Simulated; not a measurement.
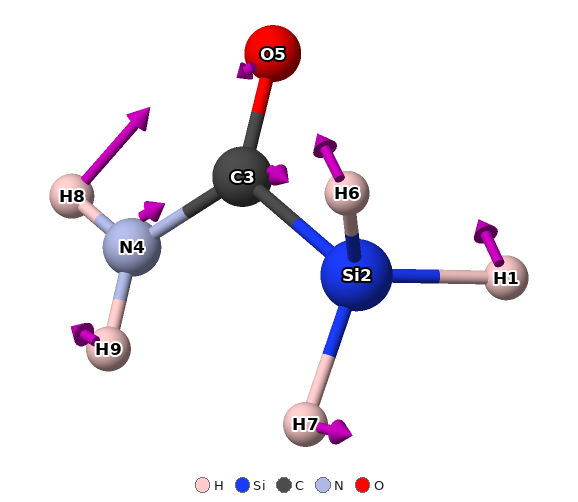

The arrows show one normal mode. Harmonic vibrations computed with RKS PBE0-D4/def2-TZVP at a stationary point of the same level.

> Estimate its harmonic wavenumber.

671 cm⁻¹; it is mode 8 of 21 counted from the lowest.

A run of the PBE0-D4/def2-TZVP vibrational analysis behind this (9 atoms in its input) needed 38 s (wall time) on 8 threads of Arm Neoverse V1. The host was shared, and the program was a development build.
